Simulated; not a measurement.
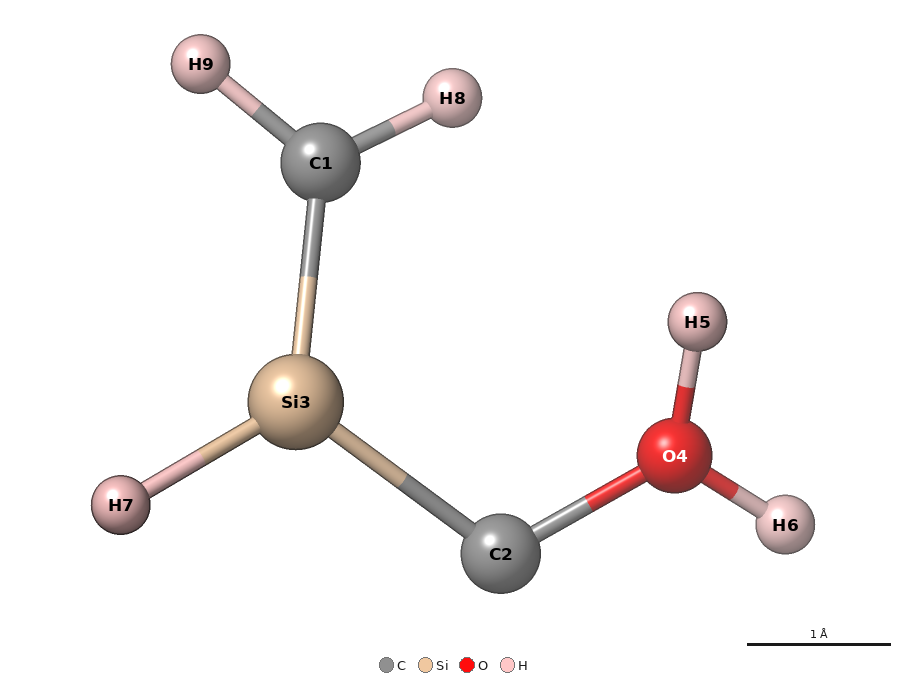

Orthographic view. Depth is shown by fading: the farther an atom, the more it takes the colour of the background. The species has charge +1 and is a spin singlet. Computed geometry: PBE0-D4/def2-TZVP optimisation. No frequency run is at hand to confirm it as a minimum.

Write a Z-matrix (Å, degrees) in the order of the atom numbers, with these reference atoms: 2 to 1; 3 to 1, 2; 4 to 2, 3, 1; 5 to 4, 2, 3; 6 to 4, 5, 2; 7 to 3, 1, 5; 8 to 1, 3, 7; 9 to 1, 8, 5.

```
C  
C    1   3.014
Si   1   1.728   2    33.8
O    2   1.397   3   113.2   1    28.7
H    4   0.987   2   127.4   3     4.0
H    4   0.976   5   115.9   2   177.0
H    3   1.466   1   128.0   5   172.4
H    1   1.087   3   124.3   7  -173.7
H    1   1.087   8   112.9   5   168.6
```

Time and hardware: the PBE0-D4/def2-TZVP run behind this (9 atoms in its input) took 53 s of wall time on 2 threads of Intel Xeon Platinum 8259CL. The host was shared with other jobs. The program was a development build.
